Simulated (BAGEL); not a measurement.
# CH5BFN (SMILES CB(N)F): HF/6-31G(d) (density fitting with qzvpp-jkfit, spherical functions)

What is the vertical singlet–triplet gap of CH5BFN at HF/6-31G* (density fitting with qzvpp-jkfit, spherical functions)? 

The results are computed with BAGEL 1.2.2.

30 further runs of the same task are left out: 30 set aside as unsound or not needed.

### Step 1. The structure to begin with

The species is CH5BFN (9 atoms), meant as a singlet with charge 0. As SMILES, `CB(N)F`. The shape is that of a PBE0-D4/def2-TZVP optimisation.

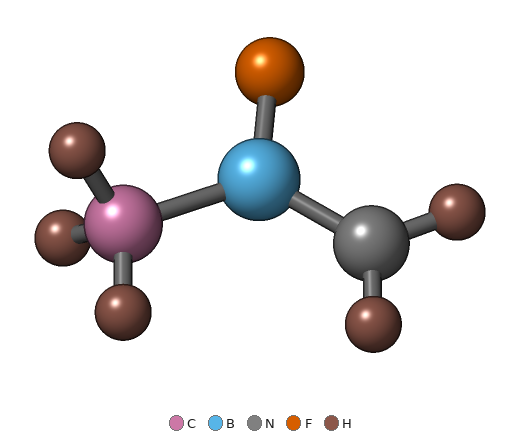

The structure, seen from a chosen angle (carbon pink, boron blue, nitrogen grey, fluorine orange, hydrogen brown).

### Step 2. A single-point energy at HF/6-31G(d) (density fitting with qzvpp-jkfit, spherical functions)

Input file hf.json:

```json
{ "bagel" : [

{
  "title" : "molecule",
  "basis" : "6-31gs.json",
  "df_basis" : "qzvpp-jkfit",
  "angstrom" : true,
  "geometry" : [
    { "atom" : "C", "xyz" : [      -0.428400,       0.964700,      -0.539000 ] },
    { "atom" : "B", "xyz" : [       0.098200,      -0.482300,      -0.251400 ] },
    { "atom" : "N", "xyz" : [       0.546200,      -0.928100,       0.993800 ] },
    { "atom" : "F", "xyz" : [       0.128500,      -1.370900,      -1.263800 ] },
    { "atom" : "H", "xyz" : [       0.176600,       1.438400,      -1.318100 ] },
    { "atom" : "H", "xyz" : [      -0.424000,       1.616300,       0.336600 ] },
    { "atom" : "H", "xyz" : [      -1.450400,       0.924300,      -0.928000 ] },
    { "atom" : "H", "xyz" : [       0.878700,      -1.865200,       1.143700 ] },
    { "atom" : "H", "xyz" : [       0.563100,      -0.343500,       1.809000 ] }
  ]
},

{
  "title" : "hf"
},

{
  "title" : "print",
  "file" : "orbitals.molden",
  "orbitals" : true
}

]}
```

The basis set 6-31G* is read from a file made from the Basis Set Exchange's data (not shown).

On the command line:

```
$ BAGEL_NUM_THREADS=1 BAGEL hf.json > hf.out
```

Output:

```text
* using 1 threads per process

  ===============================================================
  ===============================================================

  *** Geometry ***

  { "atom" : "C", "xyz" : [     -0.809559,      1.823019,     -1.018562 ] },
  { "atom" : "B", "xyz" : [      0.185571,     -0.911415,     -0.475077 ] },
  { "atom" : "N", "xyz" : [      1.032168,     -1.753855,      1.878010 ] },
  { "atom" : "F", "xyz" : [      0.242830,     -2.590626,     -2.388236 ] },
  { "atom" : "H", "xyz" : [      0.333726,      2.718182,     -2.490848 ] },
  { "atom" : "H", "xyz" : [     -0.801244,      3.054364,      0.636082 ] },
  { "atom" : "H", "xyz" : [     -2.740859,      1.746674,     -1.753666 ] },
  { "atom" : "H", "xyz" : [      1.660502,     -3.524717,      2.161280 ] },
  { "atom" : "H", "xyz" : [      1.064105,     -0.649121,      3.418515 ] },

  Number of auxiliary basis functions:      394

  Since a DF basis is specified, we compute 2- and 3-index integrals:
    o Being stored without compression. Storage requirement is 0.014 GB

  Number of basis functions:       66
  Number of electrons      :       32

    * METHOD: MOLECULE                             0.17

  *** RHF ***

  === Nuclear Repulsion ===
   113.1100331568

      * DIIS with orbital gradients will be used.

  === RHF iteration (6-31gs.json) ===
      0       -219.24862883          0.02523227           0.03
      1       -219.41935009          0.01280518           0.03
      2       -219.46672183          0.00188399           0.03
      3       -219.46801578          0.00053835           0.03
      4       -219.46810979          0.00009541           0.03
      5       -219.46811374          0.00003070           0.03
      6       -219.46811418          0.00001294           0.03
      7       -219.46811427          0.00000257           0.03
      8       -219.46811427          0.00000091           0.03
      9       -219.46811427          0.00000039           0.03
     10       -219.46811427          0.00000015           0.03
     11       -219.46811427          0.00000004           0.03
     12       -219.46811427          0.00000002           0.03
     13       -219.46811427          0.00000001           0.03
    * SCF iteration converged.

    * Permanent dipole moment:
           (   -0.144266,    -0.194475,    -0.831337) a.u.

    * METHOD: HF                                   0.50

    * METHOD: PRINT                                0.01

  ===============================================================
```

It took 1.5 s on 1 thread of Intel Xeon Platinum 8488C (Sapphire Rapids), shared host; peak memory 0.08 GiB.

### Step 3. The triplet

Input file input.json:

```json
{ "bagel" : [

{
  "title" : "molecule",
  "basis" : "6-31gs.json",
  "df_basis" : "qzvpp-jkfit",
  "angstrom" : true,
  "geometry" : [
    { "atom" : "C", "xyz" : [   -0.428400,    0.964700,   -0.539000 ] },
    { "atom" : "B", "xyz" : [    0.098200,   -0.482300,   -0.251400 ] },
    { "atom" : "N", "xyz" : [    0.546200,   -0.928100,    0.993800 ] },
    { "atom" : "F", "xyz" : [    0.128500,   -1.370900,   -1.263800 ] },
    { "atom" : "H", "xyz" : [    0.176600,    1.438400,   -1.318100 ] },
    { "atom" : "H", "xyz" : [   -0.424000,    1.616300,    0.336600 ] },
    { "atom" : "H", "xyz" : [   -1.450400,    0.924300,   -0.928000 ] },
    { "atom" : "H", "xyz" : [    0.878700,   -1.865200,    1.143700 ] },
    { "atom" : "H", "xyz" : [    0.563100,   -0.343500,    1.809000 ] }
  ]
},
{
  "title" : "uhf",
  "nopen" : 2
},
{
  "title" : "print",
  "file" : "orbitals.molden",
  "orbitals" : true
}

]}
```

The basis set 6-31G* is read from a file made from the Basis Set Exchange's data (not shown).

On the command line:

```
$ BAGEL_NUM_THREADS=1 BAGEL input.json > input.out
```

Output:

```text
* using 1 threads per process

  ===============================================================
  ===============================================================

  *** Geometry ***

  { "atom" : "C", "xyz" : [     -0.809559,      1.823019,     -1.018562 ] },
  { "atom" : "B", "xyz" : [      0.185571,     -0.911415,     -0.475077 ] },
  { "atom" : "N", "xyz" : [      1.032168,     -1.753855,      1.878010 ] },
  { "atom" : "F", "xyz" : [      0.242830,     -2.590626,     -2.388236 ] },
  { "atom" : "H", "xyz" : [      0.333726,      2.718182,     -2.490848 ] },
  { "atom" : "H", "xyz" : [     -0.801244,      3.054364,      0.636082 ] },
  { "atom" : "H", "xyz" : [     -2.740859,      1.746674,     -1.753666 ] },
  { "atom" : "H", "xyz" : [      1.660502,     -3.524717,      2.161280 ] },
  { "atom" : "H", "xyz" : [      1.064105,     -0.649121,      3.418515 ] },

  Number of auxiliary basis functions:      394

  Since a DF basis is specified, we compute 2- and 3-index integrals:
    o Being stored without compression. Storage requirement is 0.014 GB

  Number of basis functions:       66
  Number of electrons      :       32

    * METHOD: MOLECULE                             0.14

  *** Open-shell HF ***

  === Nuclear Repulsion ===
   113.1100331568

      * DIIS with orbital gradients will be used.

  === UHF iteration (6-31gs.json) ===
      0       -218.99271420          0.04483216           0.05
      1       -219.16315357          0.02095352           0.06
      2       -219.19543613          0.01121348           0.07
      3       -219.20621254          0.00183422           0.06
      4       -219.20722442          0.00059561           0.05
      5       -219.20739027          0.00015361           0.05
      6       -219.20742259          0.00003365           0.06
      7       -219.20742800          0.00001097           0.06
      8       -219.20742940          0.00000591           0.06
      9       -219.20743007          0.00000254           0.06
     10       -219.20743016          0.00000148           0.06
     11       -219.20743017          0.00000077           0.06
     12       -219.20743017          0.00000039           0.07
     13       -219.20743018          0.00000020           0.06
     14       -219.20743018          0.00000012           0.06
     15       -219.20743018          0.00000006           0.06
     16       -219.20743018          0.00000004           0.06
     17       -219.20743018          0.00000002           0.06
     18       -219.20743018          0.00000001           0.05
     19       -219.20743018          0.00000001           0.06
    * SCF iteration converged.

    * S^2 (UHF) is 2.0209

    * Permanent dipole moment:
           (   -0.811233,     0.634110,    -2.472539) a.u.

    * METHOD: UHF                                  1.26

    * METHOD: PRINT                                0.01

  ===============================================================
```

It took 2.2 s on 1 thread of Intel Xeon Platinum 8488C (Sapphire Rapids), shared host; peak memory 0.08 GiB.

### Step 4. Summary of results

Level: HF/6-31G* (density fitting with qzvpp-jkfit, spherical functions).

```
                                        quantity          value
                           singlet: total energy  -219.46811 Eh
                          singlet: dipole moment         2.20 D
                            singlet: HOMO energy      -11.61 eV
                            singlet: LUMO energy        6.08 eV
                          singlet: HOMO–LUMO gap       17.69 eV
                           triplet: total energy  -219.20743 Eh
                          triplet: dipole moment         6.81 D
                                   triplet: ⟨S²⟩          2.021
vertical energy of the triplet above the singlet       7.094 eV
```

In words: At this shape the triplet lies 7.09 eV (684 kJ/mol) above the singlet.
